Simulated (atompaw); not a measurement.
**Pseudopotential generation for Rb**

System: rubidium (Rb, Z = 37), core [Kr], reference valence 5s1 5p0, valence charge 1.
Method: PAW (atompaw) potential, PBE, scalar-relativistic, made with atompaw 4.2.0.5.

**Input**
```
Rb 37
GGA-PBE scalarrelativistic loggrid 1500 logderivrange -2 5 176
5 5 3 0 0 0
5 0 1
5 1 0
0 0 0
c
c
c
c
v
c
c
c
v
c
2
3.00 2.50 2.45 2.30
y
4.2
n
y
3.65
n
y
-0.2
y
1.75
n
custom rrkj vanderbiltortho sinc
3 -0.5 troulliermartins
3.00
3.00
3.00
3.00
3.00
3.00
```

The lines that ask for output files, and the closing END, are left off the end of the input.

Hardware: 1 CPU thread, shared host.

Run as:
```bash
atompaw < Rb.input > Rb.log
```

**Log**
```
 Completed calculations for Rb (AE)

 Exchange-correlation type: GGA, Perdew-Burke-Ernzerhof

 Radial integration grid is logarithmic
 r0 =   2.3004967E-04 h =   8.5118378E-03   n =      1500 rmax =   8.0000000E+01

 Scalar relativistic calculation

 AEatom converged in  35 iterations
   nz     =  37.00
   delta  =       9.099722512656E-15

 All Electron Orbital energies:
  n  l      occupancy      energy
  1  0      2.0000000E+00 -1.1049653E+03
  2  0      2.0000000E+00 -1.4760271E+02
  3  0      2.0000000E+00 -2.1902673E+01
  4  0      2.0000000E+00 -2.3441379E+00
  5  0      1.0000000E+00 -1.6401295E-01
  2  1      6.0000000E+00 -1.3084553E+02
  3  1      6.0000000E+00 -1.6528056E+01
  4  1      6.0000000E+00 -1.1733486E+00
  5  1      0.0000000E+00 -5.5035104E-02
  3  2      1.0000000E+01 -7.6411717E+00

 Total energy
   Total                    :    -5962.39294121811599

 ---
 Completed calculations for Rb (SC)

 Exchange-correlation type: GGA, Perdew-Burke-Ernzerhof

 Radial integration grid is logarithmic
 r0 =   2.3004967E-04 h =   8.5118378E-03   n =      1500 rmax =   8.0000000E+01

 Scalar relativistic calculation

 SCatom converged in   3 iterations
   nz     =  37.00
   delta  =       6.226079947027E-17

 Valence Electron Orbital energies:
  n  l      occupancy      energy
   5  0      1.0000000E+00 -1.6401295E-01
   5  1      0.0000000E+00 -5.5035104E-02

 Total energy
   Total                    :    -5962.39294122064257
   Valence                  :     -201.36556467342055

 PAW parameters:
       lmax =            2
         rc =    3.0189097798749014
        irc =         1115
   rc_shape =    2.5033244828660286
    rc_vloc =    2.4610655049064842
    rc_core =    2.3186979158961778
   Vloc: Norm-conserving Troullier-Martins with l= 3;e=  -5.0000E-01
   Projector type: RRKJ pseudization + Vanderbilt ortho.
   Sinc^2 compensation charge shape zeroed at   2.5033E+00

 Number of basis functions     6
 No.   n  nodes  l      Energy         Cp coeff         Occ
  1    5    4    0   -0.1640130E+00  0.8016366E+00  0.1000000E+01
  2  999    5    0    0.4200000E+01  0.2072778E+00  0.0000000E+00
  3    5    3    1   -0.5503510E-01  0.2298735E+02  0.0000000E+00
  4  999    4    1    0.3650000E+01  0.1104692E-01  0.0000000E+00
  5  999    1    2   -0.2000000E+00 -0.3584886E+01  0.0000000E+00
  6  999    2    2    0.1750000E+01 -0.7911204E-01  0.0000000E+00

 Eigenvalues of overlap operator (in the basis of projectors):
    1       -9.75440986E-02
    2       -4.46623806E-02
    3       -1.50884900E-04
    4        7.69453104E-01
    5        5.23628701E+00
    6        9.80123237E+02

The overlap operator has at least one negative eigenvalue!
It might be not positive definite...
Program is stopping.
This probably means that your projectors are too similar
or that your PAW basis is incomplete.
Advice: try to change your input parameters (f.i. : reference energies).
```

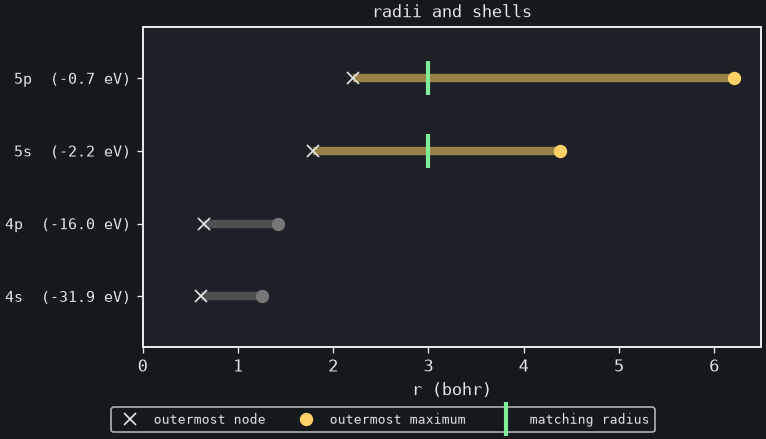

**Figure 1.** Outer shells of the all-electron reference atom: each bar runs from the outermost node (or the nucleus) to the outermost maximum of u(r); the tick is the radius chosen for the pseudo-wave. Shells without a tick have no pseudo-wave of their own. Levels, nodes and maxima are from ld1.x, scalar-relativistic.

- Radii against the shells: 5s: 3.00 bohr, between node and maximum; 5p: 3.00 bohr, between node and maximum.

**What the run reported**

| quantity | value |
| --- | --- |
| outcome | ended with an error |
| wall time | 4 s |

**What went wrong**

The generator stopped with the message “atompaw: The overlap operator has at least one negative eigenvalue!”. In words: the overlap operator built from these waves and projectors is not positive definite.
